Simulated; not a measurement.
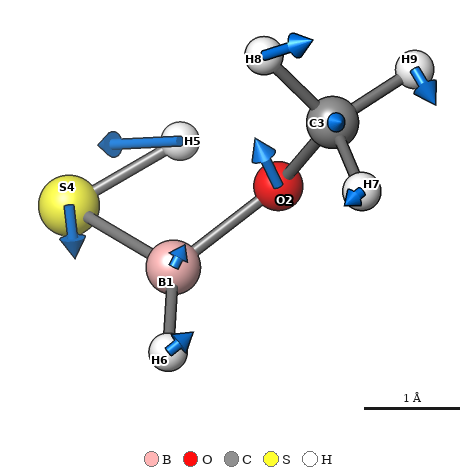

This is a relaxation of CH5BOS (started from a transition state, displaced along its imaginary mode). The starting structure is drawn; blue arrows show the displacements, at their true length. The two geometries are superimposed by the best rigid fit.

A ball-and-stick model, seen from a free direction.

Method: RKS PBE0-D4/def2-TZVP. (force threshold 0.005 eV/Å; at most 200 steps)

**Atoms of which element are displaced furthest, and by how much?**

Hydrogen: up to 1.24 Å, against 0.62 Å for oxygen.

**What happened in the run?**

The atom that moves furthest after the best rigid fit is H5 (1.24 Å). By element the largest moves are H 1.24 Å, O 0.62 Å, S 0.60 Å, B 0.28 Å, C 0.23 Å. Near-neighbour distances that change, for instance: O2–H5 1.476 → 2.647 Å, B1–O2 1.403 → 1.345 Å, B1–S4 1.766 → 1.802 Å, S4–H5 1.363 → 1.344 Å. Among the angles between lasting bonds that change: B1–S4–H5 64.4° → 96.4°, O2–B1–S4 101.9° → 120.8°, S4–B1–H6 134.8° → 117.2°. Among other motions, groups turn about O2–C3 by about 55°, B1–O2 by about 50°. After 13 accepted moves (16 points after the start) the energy has fallen by 139.4 kJ/mol. Largest force component: 1.9 eV/Å at the start, 0.0039 eV/Å at the end. The line search rejected the trial steps at points 8, 10, 13 of the run, counted from 0.

The PBE0-D4/def2-TZVP run behind this (9 atoms in its input) took 36 s (wall time) on 4 threads of Arm Neoverse V1. Launch command: `dft run in.yaml --threads 4 --pin off --events-out ev --progress --plain --max-ram 9574MiB`. The host was shared, so the time is rough. The program was a development build.
